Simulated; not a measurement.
# What relaxation does to B₂O₃ glass

A B₂O₃ glass at 1.93 g/cm³. The cell comes from a melt at 3000 K, run with Guillot and Sator's pair potential (2007) with the boron terms of Wang and co-workers (2018) and cooled to 300 K at 50 K/ps. After that the atoms were relaxed with PBE in the fixed cell. The plots compare the cell that the potential left with the relaxed one, as smoothed shares.

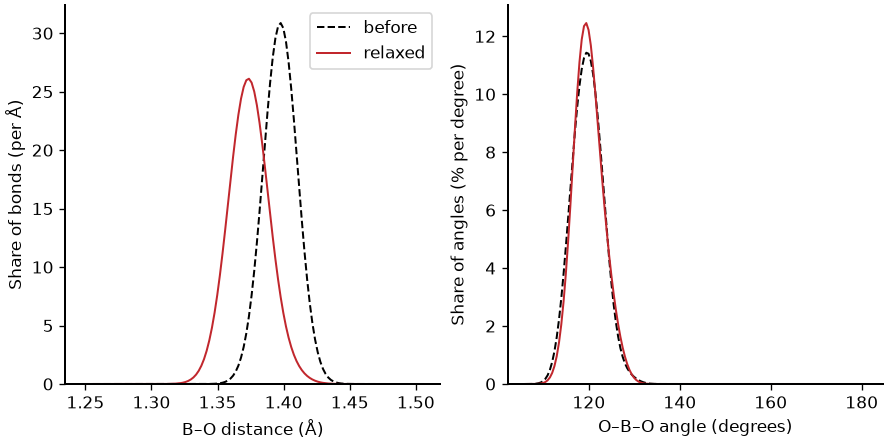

The mean B–O bond goes from 1.397 to 1.374 Å, and its spread from 0.005 to 0.010 Å. The O–B–O angles average 119.7° before and 120.0° after, with standard deviations of 2.8° and 2.6°. The relaxation frees 96 meV per atom. No B atom changes its number of O neighbours.

Unless a measurement is named, the values are calculated.

Wall times of the underlying runs (PBE, B2O3, 90 atoms, k-mesh 1×1×1, cutoff 420 eV), all on 4 threads of Intel Xeon 6975P-C (Granite Rapids), shared host:

| run | wall time |
| --- | --- |
| SCF | 3.1 s |
| relaxation of atoms | 81 s |
